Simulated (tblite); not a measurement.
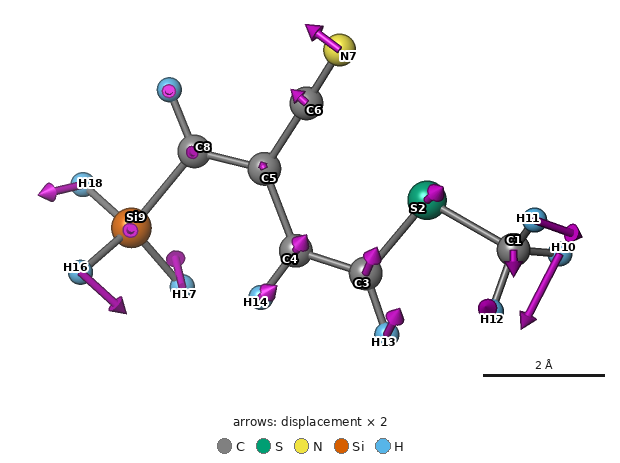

A relaxation of C6H9NSSi. The starting structure is drawn; purple arrows show the displacements, 2 times their true length. The two geometries are superimposed by the best rigid fit.

The picture is a ball-and-stick view, seen at a tilt.

Computed with GFN2-xTB geometry optimisation, gas phase in tblite 0.8.0. 

**What did the optimiser do to the structure, and how much energy did it gain?**

The largest move after the best rigid fit is that of an H atom, 0.72 Å. Largest moves by element: H 0.72 Å, N 0.38 Å, C 0.33 Å, S 0.30 Å, Si 0.16 Å. Among the contacts that change: C–S 2.651 → 2.942 Å, C–H 1.130 → 1.086 Å, C–S 1.777 → 1.740 Å, C–C 1.318 → 1.354 Å. Among the angles between lasting bonds that change: C–S–C 109.5° → 99.3°, S–C–C 119.4° → 127.2°, S–C–H 113.5° → 106.4°. Among other motions, groups turn about C–S by about 30°, C–Si by about 25°. After 112 geometry steps the energy has fallen by 13.6 kcal/mol.

The GFN2-xTB geometry optimisation behind this (18 atoms in its input) needed 0.86 s of wall time on one thread of Arm Neoverse V2, with a peak memory of 0.18 GiB. The host was shared with other jobs.
